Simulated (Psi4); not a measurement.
Single-point calculation, with input and output: PH$_{3}$

System: PH$_{3}$.
Method: MP2/cc-pVTZ-F12, RHF (Psi4 1.11).

The geometry comes from this level: PBE0-D4/def2-TZVP.

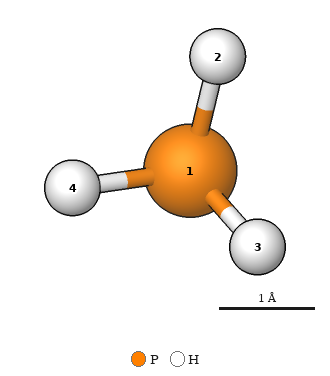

Figure 1. The structure (ball-and-stick view, seen on its broad side; atoms are numbered from 1 in the order of the input). Bond lengths as drawn: H–P 1.42 Å.

Input file (calc.inp)
```
memory 1.6 GB

molecule molecule1 {
  P      0.346000    -0.326500    -0.332800
  H      0.630900    -0.034000     1.027000
  H     -1.005500    -0.663000    -0.057200
  H      0.028700     1.023500    -0.636900
  symmetry c1
}

set {
  puream true
  scf_type df
  num_frozen_docc 5
}

E, wfn = energy('mp2/cc-pVTZ-F12', return_wfn=True)
```

Launch command:
```bash
psi4 -i calc.inp -o calc.out -n 1
```

What the program printed
```
Psi4 1.11 release

   => Loading Basis Set <=

    Name: CC-PVTZ-F12
    Role: ORBITAL
    Keyword: BASIS

         ---------------------------------------------------------
                                   SCF
                              RHF Reference
                        1 Threads,   1525 MiB Core
         ---------------------------------------------------------

  ==> Geometry <==

    Molecular point group: c1
    Full point group: C1

    Geometry (in Angstrom), charge = 0, multiplicity = 1:

       Center              X                  Y                   Z               Mass
    ------------   -----------------  -----------------  -----------------  -----------------
         P            0.041024776755    -0.038715484097    -0.039465485435    30.973761998420
         H            0.325924776755     0.253784515903     1.320334514565     1.007825032230
         H           -1.310475223245    -0.375215484097     0.236134514565     1.007825032230
         H           -0.276275223245     1.311284515903    -0.343565485435     1.007825032230

  Running in c1 symmetry.

  Rotational constants: A =      4.44589  B =      4.44523  C =      3.93621 [cm^-1]
  Rotational constants: A = 133284.46638  B = 133264.53538  C = 118004.66813 [MHz]
  Nuclear repulsion =   17.542621841641523

  Charge       = 0
  Multiplicity = 1
  Electrons    = 18
  Nalpha       = 9
  Nbeta        = 9

  ==> Algorithm <==

  SCF Algorithm Type is DF.
  DIIS enabled.
  MOM disabled.
  Fractional occupation disabled.
  Guess Type is SAD.
  Energy threshold   = 1.00e-08
  Density threshold  = 1.00e-08
  Integral threshold = 1.00e-12

  ==> Primary Basis <==

  Basis Set: CC-PVTZ-F12
    Blend: CC-PVTZ-F12
    Number of shells: 44
    Number of basis functions: 116
    Number of Cartesian functions: 129
    Spherical Harmonics?: true
    Max angular momentum: 3

   => Loading Basis Set <=

    Name: (CC-PVTZ-F12 AUX)
    Role: JKFIT
    Keyword: DF_BASIS_SCF

  ==> Integral Setup <==

  DFHelper Memory: AOs need 0.034 GiB; user supplied 1.118 GiB.
  SCF_SUBTYPE=INCORE selected. In-core MEM_DF algorithm will be used.
  Using in-core AOs.

  ==> MemDFJK: Density-Fitted J/K Matrices <==

    J tasked:                   Yes
    K tasked:                   Yes
    wK tasked:                   No
    Memory [MiB]:              1144
    Algorithm:                 Core
    Schwarz Cutoff:           1E-12
    Mask sparsity (%):       0.0000
    Fitting Condition:        1E-10

   => Auxiliary Basis Set <=

  Basis Set: (CC-PVTZ-F12 AUX)
    Blend: CC-PVQZ-JKFIT
    Number of shells: 79
    Number of basis functions: 301
    Number of Cartesian functions: 389
    Spherical Harmonics?: true
    Max angular momentum: 5

  Minimum eigenvalue in the overlap matrix is 2.5453308936E-04.
  Reciprocal condition number of the overlap matrix is 3.4121260639E-05.
    Using symmetric orthogonalization.

  ==> Pre-Iterations <==

  SCF Guess: Superposition of Atomic Densities via on-the-fly atomic UHF (no occupation information).

   -------------------------
    Irrep   Nso     Nmo
   -------------------------
     A        116     116
   -------------------------
    Total     116     116
   -------------------------

  ==> Iterations <==

                           Total Energy        Delta E     RMS |[F,P]|

   @DF-RHF iter SAD:  -342.10846832255947   -3.42108e+02   0.00000e+00
   @DF-RHF iter   1:  -342.45761773047036   -3.49149e-01   2.11570e-03 ADIIS/DIIS
   @DF-RHF iter   2:  -342.48864257669453   -3.10248e-02   7.37164e-04 ADIIS/DIIS
   @DF-RHF iter   3:  -342.49233795111252   -3.69537e-03   1.99959e-04 ADIIS/DIIS
   @DF-RHF iter   4:  -342.49338418683669   -1.04624e-03   3.36457e-05 DIIS
   @DF-RHF iter   5:  -342.49341265898198   -2.84721e-05   6.02591e-06 DIIS
   @DF-RHF iter   6:  -342.49341330284619   -6.43864e-07   1.28737e-06 DIIS
   @DF-RHF iter   7:  -342.49341333286674   -3.00205e-08   2.50282e-07 DIIS
   @DF-RHF iter   8:  -342.49341333417090   -1.30416e-09   4.45613e-08 DIIS
   @DF-RHF iter   9:  -342.49341333420216   -3.12639e-11   5.00491e-09 DIIS
  Energy and wave function converged.

  ==> Post-Iterations <==

    Orbital Energies [Eh]
    ---------------------

    Doubly Occupied:

       1A    -79.944001     2A     -7.487002     3A     -5.380643
       4A     -5.380643     5A     -5.379874     6A     -0.853800
       7A     -0.520377     8A     -0.520335     9A     -0.389377

    Virtual:

      10A      0.057296    11A      0.065640    12A      0.065640
      13A      0.074153    14A      0.136241    15A      0.136255
      16A      0.221473    17A      0.303305    18A      0.303311
      19A      0.312375    20A      0.312389    21A      0.321349
      22A      0.360355    23A      0.362040    24A      0.362045
      25A      0.454415    26A      0.545313    27A      0.575329
      28A      0.579206    29A      0.579207    30A      0.608435
      31A      0.608462    32A      0.723578    33A      0.723589
      34A      0.739025    35A      0.875866    36A      0.875894
      37A      0.916756    38A      0.950359    39A      1.055120
      40A      1.055121    41A      1.117226    42A      1.142225
      43A      1.172166    44A      1.172186    45A      1.246722
      46A      1.246729    47A      1.306345    48A      1.315090
      49A      1.315109    50A      1.425579    51A      1.539746
      52A      1.539770    53A      1.656485    54A      1.680554
      55A      1.680596    56A      1.692564    57A      1.720540
      58A      1.720636    59A      1.811551    60A      1.840218
      61A      1.840220    62A      1.923084    63A      1.937507
      64A      1.937519    65A      1.980713    66A      1.980720
      67A      2.010114    68A      2.027500    69A      2.264669
      70A      2.264700    71A      2.327455    72A      2.344401
      73A      2.344438    74A      2.417120    75A      2.524280
      76A      2.524328    77A      2.575031    78A      2.889477
      79A      2.915504    80A      2.922532    81A      2.922570
      82A      3.084013    83A      3.084068    84A      3.156735
      85A      3.373160    86A      3.373223    87A      3.518419
      88A      3.875824    89A      3.875884    90A      3.875994
      91A      4.231078    92A      4.231126    93A      5.181680
      94A      5.408826    95A      5.439143    96A      5.439182
      97A      5.473741    98A      5.520598    99A      5.520613
     100A      5.561224   101A      5.561417   102A      6.072873
     103A      6.073042   104A      6.374138   105A      7.869726
     106A      8.160167   107A      8.160201   108A     13.689965
     109A     13.696226   110A     13.696263   111A     13.907267
     112A     13.907277   113A     14.006162   114A     22.052260
     115A     22.220107   116A     22.220243

    Final Occupation by Irrep:
              A
    DOCC [     9 ]
    NA   [     9 ]
    NB   [     9 ]

  @DF-RHF Final Energy:  -342.49341333420216

   => Energetics <=

    Nuclear Repulsion Energy =             17.5426218416415232
    One-Electron Energy =                -508.3599667859730289
    Two-Electron Energy =                 148.3239316101293639
    Total Energy =                       -342.4934133342021596

Computation Completed

Properties will be evaluated at   0.000000,   0.000000,   0.000000 [a0]

Properties computed using the SCF density matrix

 Multipole Moments:

 ------------------------------------------------------------------------------------
     Multipole            Electronic (a.u.)      Nuclear  (a.u.)        Total (a.u.)
 ------------------------------------------------------------------------------------

 L = 1.  Multiply by 2.5417464519 to convert [e a0] to [Debye]
 Dipole X            :          1.0668889           -1.2197313           -0.1528425
 Dipole Y            :         -1.0067966            1.1510724            0.1442758
 Dipole Z            :         -1.0264207            1.1733711            0.1469505
 Magnitude           :                                                    0.2564581

 ------------------------------------------------------------------------------------

	total time  =          2 seconds =       0.03 minutes

  //>>>>>>>>>>>>>>>>>>>>>>>>>>>>>>>>>>>//
  //               DFMP2               //
  //<<<<<<<<<<<<<<<<<<<<<<<<<<<<<<<<<<<//

   => Loading Basis Set <=

    Name: (CC-PVTZ-F12 AUX)
    Role: RIFIT
    Keyword: DF_BASIS_MP2

	 --------------------------------------------------------
	                          DF-MP2
	      2nd-Order Density-Fitted Moller-Plesset Theory
	              RMP2 Wavefunction,   1 Threads

	 --------------------------------------------------------

   => Auxiliary Basis Set <=

  Basis Set: (CC-PVTZ-F12 AUX)
    Blend: CC-PVQZ-RI
    Number of shells: 83
    Number of basis functions: 323
    Number of Cartesian functions: 422
    Spherical Harmonics?: true
    Max angular momentum: 5

	 --------------------------------------------------------
	                 NBF =   116, NAUX =   323
	 --------------------------------------------------------
	   CLASS    FOCC     OCC    AOCC    AVIR     VIR    FVIR
	   PAIRS       5       9       4     107     107       0
	 --------------------------------------------------------

	-----------------------------------------------------------
	 ==================> DF-MP2 Energies <====================
	-----------------------------------------------------------
	 Reference Energy          =    -342.4934133342021596 [Eh]
	 Singles Energy            =      -0.0000000000000000 [Eh]
	 Same-Spin Energy          =      -0.0284188650969716 [Eh]
	 Opposite-Spin Energy      =      -0.1460085446980492 [Eh]
	 Correlation Energy        =      -0.1744274097950209 [Eh]
	 Total Energy              =    -342.6678407439972034 [Eh]
	-----------------------------------------------------------
	 ================> DF-SCS-MP2 Energies <==================
	-----------------------------------------------------------
	 SCS Same-Spin Scale       =       0.3333333333333333 [-]
	 SCS Opposite-Spin Scale   =       1.2000000000000000 [-]
	 SCS Same-Spin Energy      =      -0.0094729550323239 [Eh]
	 SCS Opposite-Spin Energy  =      -0.1752102536376591 [Eh]
	 SCS Correlation Energy    =      -0.1846832086699830 [Eh]
	 SCS Total Energy          =    -342.6780965428721402 [Eh]
	-----------------------------------------------------------

	total time  =          1 seconds =       0.02 minutes

    Psi4 run time: 0:00:03.05
```

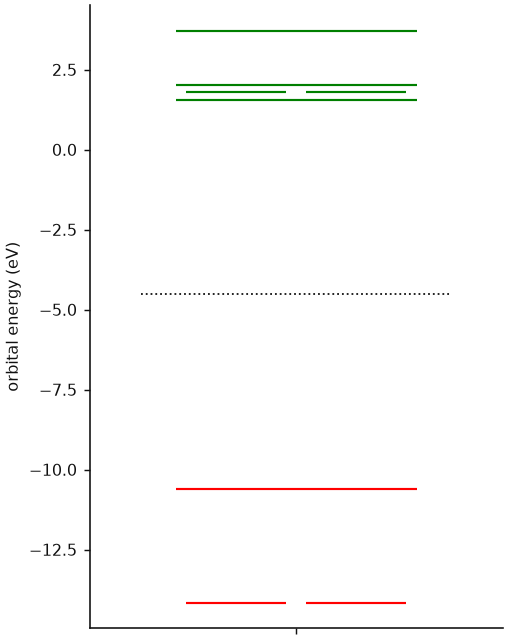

Figure 2. Orbital energies near the frontier (SCF reference); the dotted line parts filled from empty levels, and levels within 0.02 eV of each other stand side by side. Highest filled −10.60 eV, lowest empty 1.56 eV, 12.16 eV apart.

Results in brief

| quantity | value |
| --- | --- |
| outcome | converged |
| total energy | −342.667841 hartree |
| SCF energy | −342.493413 hartree |
| MP2 energy | −342.667841 hartree |
| correlation energy | −0.174427 hartree |
| basis functions | 116 |
| HOMO of the SCF reference | −10.60 eV |
| LUMO of the SCF reference | 1.56 eV |
| hardware | 1 thread of AMD EPYC (Zen 2), 12 GiB of memory available, shared host |
| wall time | 4.5 s |
| peak memory | 0.3 GiB |
